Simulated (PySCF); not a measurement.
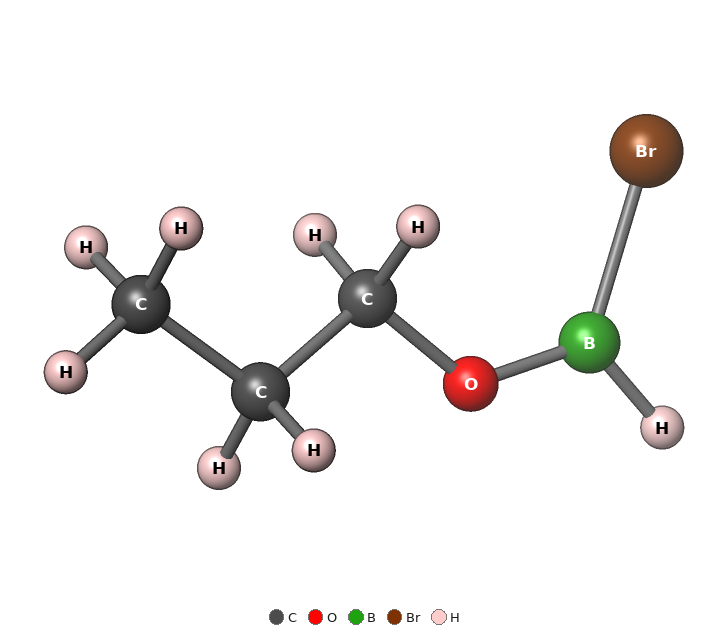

The computed structure is the end point of a GFN2-xTB optimisation. No frequency run is at hand to confirm it as a minimum. Level of theory: PBE0/def2-SVPD, gas phase (PySCF 2.14.0). Excitations: vertical, linear response.

Predict the main results.

The species is C₃H₈BBrO (`CCCOBBr`).
- dipole moment: 2.15 D
- HOMO energy (Kohn–Sham orbital): −8.26 eV
- LUMO energy (Kohn–Sham orbital): −0.37 eV
- HOMO–LUMO gap: 7.89 eV
- mean static polarisability: 76.3 bohr³
- lowest vertical singlet excitation: 6.29 eV
- its oscillator strength: 0.001
- brightest of the 8 lowest singlets: 7.18 eV
- its oscillator strength: 0.11

The geometry is semi-empirical. Around B, Br such bond lengths and angles can be off by a tenth of an ångström or more and by several degrees, and values that hang on the shape move with them.

Timing: the TDDFT PBE0/def2-SVPD run behind this (14 atoms in its input) took 88 s (wall time) on one thread of Intel Xeon at 2.5 GHz, with a peak memory of 0.85 GiB. The host was shared with other jobs.
